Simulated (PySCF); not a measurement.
C4H10N3P (SMILES CN1C=CN(C)P1N)

```yaml
atoms:
  - { symbol: C, position_ang: [-2.3150, -0.8333, -0.8340] }
  - { symbol: N, position_ang: [-1.1676, -0.2587, -0.1746] }
  - { symbol: C, position_ang: [-0.7877, -0.7328, 1.0869] }
  - { symbol: C, position_ang: [0.5060, -0.5457, 1.3400] }
  - { symbol: N, position_ang: [1.1827, 0.0737, 0.2865] }
  - { symbol: C, position_ang: [2.6104, -0.0790, 0.1588] }
  - { symbol: P, position_ang: [0.1630, 0.4186, -1.0472] }
  - { symbol: N, position_ang: [-0.0171, 2.0931, -0.7628] }
  - { symbol: H, position_ang: [-3.2284, -0.5761, -0.2895] }
  - { symbol: H, position_ang: [-2.3822, -0.4197, -1.8401] }
  - { symbol: H, position_ang: [-2.2525, -1.9242, -0.9084] }
  - { symbol: H, position_ang: [-1.5354, -1.1423, 1.7408] }
  - { symbol: H, position_ang: [1.0392, -0.7729, 2.2447] }
  - { symbol: H, position_ang: [2.9161, -1.1300, 0.1063] }
  - { symbol: H, position_ang: [3.1144, 0.3858, 1.0105] }
  - { symbol: H, position_ang: [2.9322, 0.4263, -0.7507] }
  - { symbol: H, position_ang: [-0.3937, 2.3727, 0.1358] }
  - { symbol: H, position_ang: [-0.3932, 2.6509, -1.5148] }
```

Geometry: GFN2-xTB.

Level of theory: PBE0/pcSseg-1, SCF density, gas phase, non-relativistic in PySCF 2.14.0.

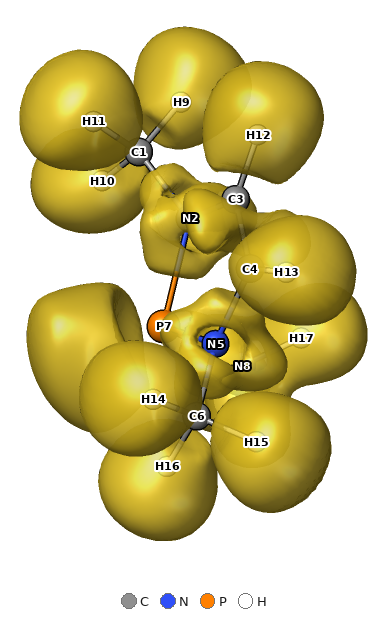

Figure 1. Isosurface of the electron localisation function at 0.75 (yellow), seen at an oblique angle. Core shells and regions of very low density are left out.

What do the ELF domains correspond to?

The surface consists of one region between bonded C–C atoms (shared pairs), eight regions around hydrogen nuclei, two regions on N in which the atom's valence shell and bonds are merged, one lobe on P, pointing away from the bonds (lone pairs) and one joined region spread over several atoms (H, N), in which their bonds and any lone pairs are merged.


C–C (1.33 Å): the ELF peaks at about 0.95 between the atoms; a short, multiple covalent bond. C–N (1.40 Å): the ELF peaks at about 0.90 between the atoms: localised, covalent bonding.

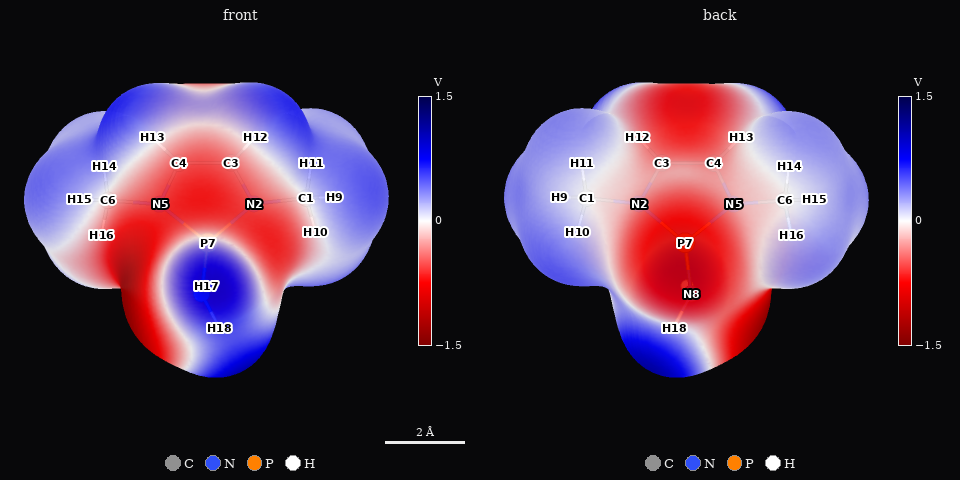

Figure 2. The molecular electrostatic potential painted on the density surface at 0.001 e/bohr³, seen from the front and from behind; red is negative and blue positive.

Which sites attract a positive test charge, and which a negative one?

A positive charge is drawn to the negative regions and a negative charge to the positive ones. The most negative region (about −1.4 V, or −32 kcal/mol for a unit charge) lies over N8, the most positive (about +1.0 V, or +23 kcal/mol for a unit charge) over H18. N8 is a likely acceptor of a hydrogen bond.

How polar is the molecule by this calculation?

Its dipole moment is 0.92 D.

Timing: the PBE0/pcSseg-1 NMR shielding run behind this (18 atoms in its input) needed 37 s (wall time) on one thread of Intel Xeon Platinum 8488C, with a peak memory of 0.9 GiB. The host was shared with other jobs, which can slow a run.
